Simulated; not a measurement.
```xyz
8
charge -1, multiplicity 1
C    -0.9450    1.3147    0.0020
Si    1.2952   -2.4433    0.6164
S     1.9745   -0.7574    1.5525
H    -1.4486    0.7102   -0.7532
H    -0.5497    2.2214   -0.4607
H    -1.6593    1.5905    0.7803
H    -0.1274    0.7352    0.4401
H     0.0230   -1.9139   -0.1358
```

Describe the molecule in this file.

It has 8 atoms: 1 carbon, 5 hydrogen, 1 sulfur and 1 silicon (CH₅SSi⁻). Judged by distances it falls into 2 fragments: CH4, HSSi. Coordination: 1 C tetrahedral; 1 Si bent.

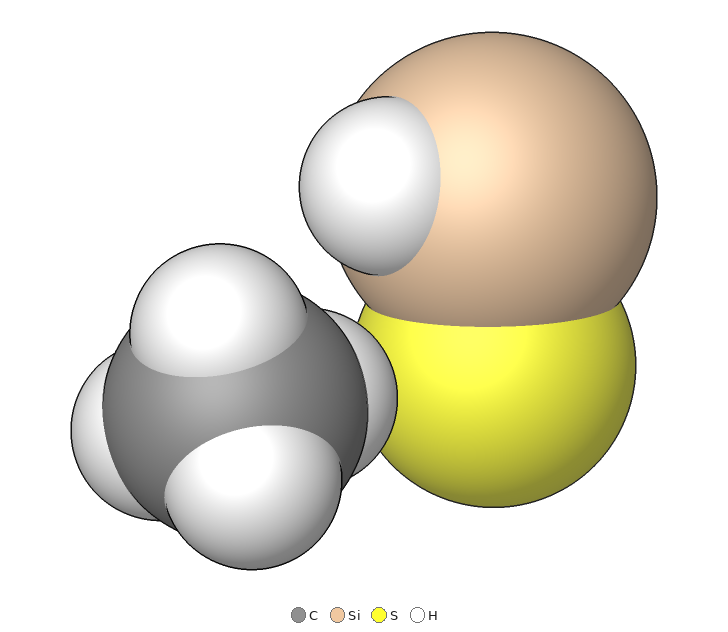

Source: calculation with the program.

Run time: the wB97M-V/def2-TZVPPD run behind this (8 atoms in its input) took 12 s of wall time on 2 threads of Arm Neoverse V2. The host was shared, so the time is rough. The program was a development build.
